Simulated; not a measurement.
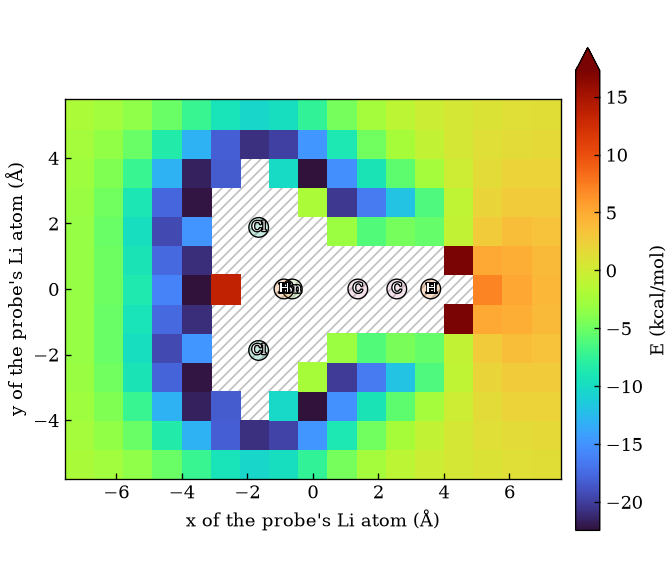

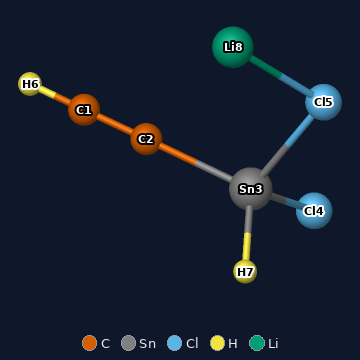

Energy landscape of C₂H₂Cl₂Sn (SMILES C#[C][SnH]([Cl])[Cl]) with the probe Li+. The probe is moved over the molecule's main plane. Coordinates scanned: (1) x of the probe's Li atom; (2) y of the probe's Li atom. Nothing is relaxed (molecule and probe rigid). The grid has 17 × 13 points. At 40 points there is no value (left out of the scan, as a rule where atoms come close). Energies: kcal/mol, counted from molecule and probe far apart, each relaxed in its own basis (no counterpoise correction). Energies and slopes of some neighbouring points disagree (a jump in structure or state, or too coarse a mesh). The restricted reference is unstable at some or all points, so the energies there are unreliable. These are results of RHF-MP2, frozen core/def2-SVP, not measurements.

In the figure: one coloured cell a grid point, labelled circles for the molecule's atoms, projected on the plane, one colour for all values above the top of the scale, hatched blanks where no value was computed. The second picture is the structure at the lowest point.

Question: Summarise what can be read from the map.

Answer: The lowest grid point is at x of the probe's Li atom = 0.00 Å, y of the probe's Li atom = 3.56 Å [nearest 1 Cl at 2.37 Å], −22.5 kcal/mol from molecule and probe far apart, each relaxed in its own basis (no counterpoise correction). The highest grid point, x of the probe's Li atom = 4.45 Å, y of the probe's Li atom = 0.89 Å [nearest 1 H at 1.34 Å], lies 39.7 kcal/mol above the lowest.

Time for the 181 points that were run: 43 min on 1 thread of Arm Neoverse N1, on a shared host.
